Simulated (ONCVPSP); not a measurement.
# Ac: pseudopotential generation

Actinium (Ac, Z = 89), core [Xe] 4f14 5d10, reference valence 6s2 6p6 6d1 7s1 (an ion of charge +1), valence charge 11. Level asked for: ONCV potential, revPBE, scalar-relativistic, made with ONCVPSP 4.0.1.

## Input
```
# ATOM AND REFERENCE CONFIGURATION
# atsym  z   nc   nv     iexc    psfile
  Ac 89.00   13    4  -102130      upf
#
#   n    l    f
    1    0    2.00
    2    0    2.00
    2    1    6.00
    3    0    2.00
    3    1    6.00
    3    2   10.00
    4    0    2.00
    4    1    6.00
    4    2   10.00
    4    3   14.00
    5    0    2.00
    5    1    6.00
    5    2   10.00
    6    0    2.00
    6    1    6.00
    6    2    1.00
    7    0    1.00
#
# PSEUDOPOTENTIAL AND OPTIMIZATION
# lmax
    3
#
#   l,   rc,      ep,       ncon, nbas, qcut
    0    2.30    0.00    3    7    5.70
    1    3.40    0.00    4    7    4.50
    2    3.65    0.00    3    8    5.00
    3    2.30    0.22    5    9    4.20
#
# LOCAL POTENTIAL
# lloc, lpopt,  rc(5),   dvloc0
    3    5    2.30    0.00
#
# VANDERBILT-KLEINMAN-BYLANDER PROJECTORs
# l, nproj, debl
    0    2    3.70
    1    3    3.60
    2    1    0.50
    3    0    1.70
#
# MODEL CORE CHARGE
# icmod, fcfact, rcfact
    3    3.75    1.70
#
# LOG DERIVATIVE ANALYSIS
# epsh1, epsh2, depsh
   -3.00    5.00    0.02
#
# OUTPUT GRID
# rlmax, drl
    6.00    0.01
#
# TEST CONFIGURATIONS
# ncnf
    4
# nvcnf
#   n    l    f
    4
    6    0    2.00
    6    1    6.00
    6    2    1.00
    7    0    2.00
#
    4
    6    0    2.00
    6    1    6.00
    6    2    1.00
    7    0    0.00
#
    4
    6    0    2.00
    6    1    6.00
    6    2    0.00
    7    0    0.00
#
    4
    6    0    2.00
    6    1    5.00
    6    2    1.00
    7    0    2.00
#
```

Launched with:
```bash
oncvpsp.x < Ac.dat > Ac.out
```

## Log (extracts)
```
ONCVPSP  (Optimized Norm-Conservinng Vanderbilt PSeudopotential)
scalar-relativistic version 4.0.1

#   n    l    f        energy (Ha)
    1    0    2.00    -3.9370584E+03
    2    0    2.00    -7.2698106E+02
    2    1    6.00    -6.1016346E+02
    3    0    2.00    -1.8144670E+02
    3    1    6.00    -1.4874880E+02
    3    2   10.00    -1.1902227E+02
    4    0    2.00    -4.5248104E+01
    4    1    6.00    -3.4559211E+01
    4    2   10.00    -2.3337498E+01
    4    3   14.00    -1.1264953E+01
    5    0    2.00    -9.8695613E+00
    5    1    6.00    -6.6487374E+00
    5    2   10.00    -3.1569955E+00
    6    0    2.00    -1.7022428E+00
    6    1    6.00    -9.4975064E-01
    6    2    1.00    -2.7129313E-01
    7    0    1.00    -3.1508286E-01

Reference configufation results
  iterations    26
  all-electron total energy (Ha)   -2.57041352D+04

Begin loop to  construct optimized pseudo wave functions
and semi-local pseudopoentials for all angular momenta

Calculating optimized projector #   1

 for l=   0

    Fraction of norm inside rc  0.909699
    Optimizing pswf for qcut=   5.69 a_B^-1,  ecut=  16.19 Ha
    Residual kinetic energy error=  5.21D-07 Ha

    Energy error per electron        Cutoff
         Ha          eV             Ha
         0.01000     0.27211        8.19
         0.00100     0.02721       10.67
         0.00010     0.00272       12.59
         0.00001     0.00027       14.06

Calculating optimized projector #   2

 for l=   0

    Fraction of norm inside rc  0.070602
    Optimizing pswf for qcut=   5.69 a_B^-1,  ecut=  16.19 Ha
    Residual kinetic energy error=  2.75D-07 Ha

    Energy error per electron        Cutoff
         Ha          eV             Ha
         0.01000     0.27211        6.94
         0.00100     0.02721        9.93
         0.00010     0.00272       12.19
         0.00001     0.00027       13.81

WARNING wellstate: moderately localized bound state found for n= 7 l=  1
WARNING scattering state with energy  0.05000000
WARNING will be used for the first projector

   Wellstate for l =  1  n =  8
     eigenvalue =   0.0500
     asymptotic potential =   0.5500
     half-point radius = 11.8231

   Wellstate for l =  1  n = 11
     eigenvalue =   3.6500
     asymptotic potential =   4.1500
     half-point radius =  5.8606

Calculating optimized projector #   1

 for l=   1

    Fraction of norm inside rc  0.969823
    Optimizing pswf for qcut=   4.50 a_B^-1,  ecut=  10.11 Ha
    Residual kinetic energy error=  1.79D-08 Ha

    Energy error per electron        Cutoff
         Ha          eV             Ha
         0.01000     0.27211        3.17
         0.00100     0.02721        4.21
         0.00010     0.00272        5.07
         0.00001     0.00027        5.87

Calculating optimized projector #   2

 for l=   1

    Fraction of norm inside rc  0.105928
    Optimizing pswf for qcut=   4.50 a_B^-1,  ecut=  10.11 Ha
    Residual kinetic energy error=  1.52D-07 Ha

    Energy error per electron        Cutoff
         Ha          eV             Ha
         0.01000     0.27211        2.40
         0.00100     0.02721        3.47
         0.00010     0.00272        4.42
         0.00001     0.00027        7.60

Calculating optimized projector #   3

 for l=   1

    Fraction of norm inside rc  0.146860
    Optimizing pswf for qcut=   4.50 a_B^-1,  ecut=  10.11 Ha
    Residual kinetic energy error=  2.18D-04 Ha

    Energy error per electron        Cutoff
         Ha          eV             Ha
         0.01000     0.27211        6.80
         0.00100     0.02721        8.84
         0.00010     0.00272       17.64
         0.00001     0.00027       23.60

Calculating optimized projector #   1

 for l=   2

    Fraction of norm inside rc  0.702290
    Optimizing pswf for qcut=   5.00 a_B^-1,  ecut=  12.48 Ha
    Residual kinetic energy error=  7.37D-10 Ha

    Energy error per electron        Cutoff
         Ha          eV             Ha
         0.01000     0.27211        2.82
         0.00100     0.02721        3.90
         0.00010     0.00272        4.89
         0.00001     0.00027        5.80

WARNING wellstate: localized bound state found for n= 5 l= 3
WARNING this state with energy -0.20401083
WARNING will be used for the first projector

Calculating optimized projector #   1

 for l=   3

    Fraction of norm inside rc  0.732567
    Optimizing pswf for qcut=   4.20 a_B^-1,  ecut=   8.84 Ha
    Residual kinetic energy error=  2.53D-01 Ha
 ERROR pspot:  first pseudo wave function has node,          program will stop
 ERROR pspot: try changing psp parameters for this l
```

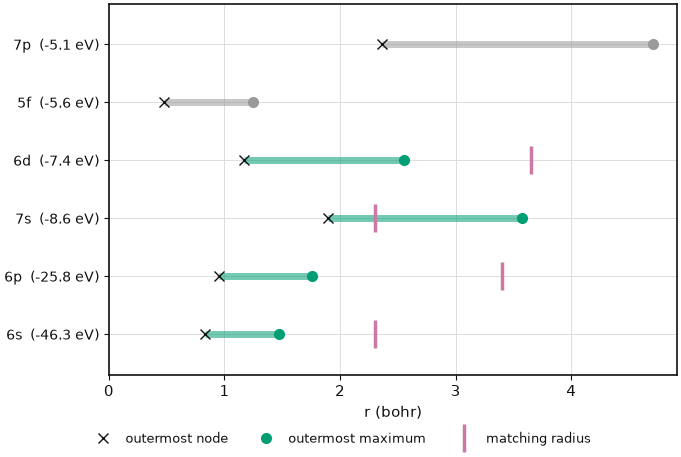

*Outer shells of the all-electron reference atom: each bar runs from the outermost node (or the nucleus) to the outermost maximum of u(r); the tick is the radius chosen for the pseudo-wave. Shells without a tick have no pseudo-wave of their own. Levels, nodes and maxima are from ld1.x, scalar-relativistic.*

- Radii against the shells: 6s: 2.30 bohr, outside the maximum; 6p: 3.40 bohr, outside the maximum; 7s: 2.30 bohr, between node and maximum; 6d: 3.65 bohr, outside the maximum.

## Outcome

| quantity | value |
| --- | --- |
| outcome | ended with an error |
| hardware | 1 CPU thread, shared host |
| wall time | 2 s |

## Diagnosis

The generator stopped with the message “ERROR pspot: first pseudo wave function has node, program will stop”. In words: the optimised pseudo-wave of the first projector has a node, so the radial equation cannot be inverted for a potential. It was at work on the f channel when it stopped.
